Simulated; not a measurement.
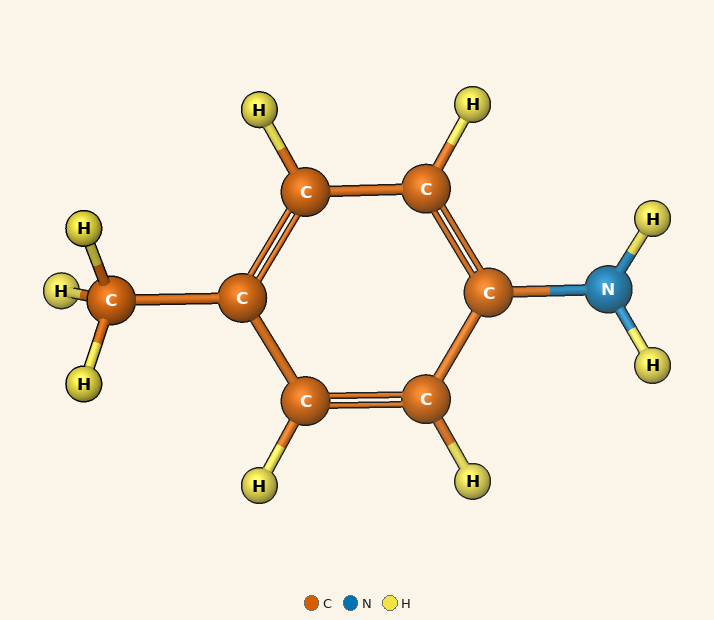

The picture shows the input geometry.

Input file:

```yaml
crystal:
  periodic: [false, false, false]
  atoms:
    - {symbol: C, position_ang: [1.450940, -2.265012, 0.286426]}
    - {symbol: C, position_ang: [0.647899, -1.009560, 0.128264]}
    - {symbol: C, position_ang: [0.778027, -0.202619, -0.997308]}
    - {symbol: C, position_ang: [0.018335, 0.941732, -1.164959]}
    - {symbol: C, position_ang: [-0.909555, 1.326787, -0.197947]}
    - {symbol: N, position_ang: [-1.714419, 2.443153, -0.384510]}
    - {symbol: C, position_ang: [-1.044413, 0.526647, 0.936041]}
    - {symbol: C, position_ang: [-0.277321, -0.614821, 1.089065]}
    - {symbol: H, position_ang: [1.633825, -2.490345, 1.339212]}
    - {symbol: H, position_ang: [2.418793, -2.183754, -0.212811]}
    - {symbol: H, position_ang: [0.933448, -3.127852, -0.145750]}
    - {symbol: H, position_ang: [1.495858, -0.473313, -1.765598]}
    - {symbol: H, position_ang: [0.144642, 1.547897, -2.056628]}
    - {symbol: H, position_ang: [-1.337156, 3.140316, -1.005439]}
    - {symbol: H, position_ang: [-2.079078, 2.850509, 0.461066]}
    - {symbol: H, position_ang: [-1.758207, 0.804678, 1.705236]}
    - {symbol: H, position_ang: [-0.401630, -1.214442, 1.985629]}
basis:
  gaussian: {orbitals: def2-SVP}
hamiltonian: {xc: {name: BLYP}, dispersion: d3bjatm}
md: {timestep: 0.5 fs, n_steps: 50, ensemble: nvt_nose_hoover, temperature: 700, initial_velocities: maxwell_boltzmann, seed: 764}
```

It was started with:

```sh
dft run in.yaml --threads 2 --pin off --events-out ev --progress --plain --max-ram 32768MiB --backend cpu
```

Output (its end):

```
mean field -8884.25031102 eV, -326.4901769689 hartree, gradient 1.4e-5 eV, S^2 0.000000; 1 other end points of the search recorded, 0 dependent functions left out
the calculation of the forces begins
reference -8884.25068231 eV, -326.4901906135 hartree; 29, 29 occupied and 128, 128 virtual orbitals, 1800 factors
md step    50: t =    25.00 fs  T =   240.7 K  F+E_penalty+E_count = -8885.17297346 eV  E_kin = 0.466682 eV  conserved = -8884.72573480 eV  (56 SCF iters, 3 dispersion substeps)
Total energy: -8885.17334475 eV, -326.5240978328 hartree
Atom 0 at     1.496027    -2.324034     0.256119 Å, force    -3.539972     1.498850     0.927675 eV/Å
Atom 1 at     0.715807    -0.965266     0.154488 Å, force     0.106933    -0.849112    -0.081877 eV/Å
Atom 2 at     0.818907    -0.196874    -1.066229 Å, force    -1.207093    -0.418222     1.647881 eV/Å
Atom 3 at    -0.034360     0.908079    -1.185113 Å, force    -0.195232     2.475644    -0.918430 eV/Å
Atom 4 at    -0.935604     1.348856    -0.178942 Å, force     0.213340    -1.065984    -0.166136 eV/Å
Atom 5 at    -1.694557     2.506992    -0.406945 Å, force    -0.686386     1.160185     1.471129 eV/Å
Atom 6 at    -1.105995     0.466441     0.933883 Å, force     0.447609     1.584653     0.194287 eV/Å
Atom 7 at    -0.259314    -0.611908     1.199246 Å, force     0.371604    -0.744347    -2.109079 eV/Å
Atom 8 at     1.245336    -2.611484     1.269950 Å, force     0.042770    -0.875283     0.746007 eV/Å
Atom 9 at     2.527502    -2.328973     0.196529 Å, force     2.891414     0.449504    -0.498281 eV/Å
Atom 10 at     1.074081    -3.063465    -0.421795 Å, force    -0.196298    -0.451730    -0.482962 eV/Å
Atom 11 at     1.423580    -0.584143    -1.896645 Å, force     0.226762     0.240794     0.048677 eV/Å
Atom 12 at    -0.055575     1.742887    -1.979360 Å, force     0.727347    -1.619028     0.075663 eV/Å
Atom 13 at    -1.431530     3.149009    -1.186839 Å, force     0.019363    -0.707897     0.696734 eV/Å
Atom 14 at    -2.035703     3.049501     0.457127 Å, force     0.623548    -1.047224    -1.531750 eV/Å
Atom 15 at    -1.748893     0.817402     1.726176 Å, force    -0.855674    -0.001211     0.549591 eV/Å
Atom 16 at    -0.600293    -1.276385     2.047942 Å, force     1.009963     0.370409    -0.569129 eV/Å
Dipole moment:    -0.088906     0.364149     0.016012 e Å
```

The run converged.

Cost: the run behind this (17 atoms in its input) took 2.6 min (wall time) on 2 threads of AMD EPYC 7R13. The host was shared, so the time is rough. The program was a development build.
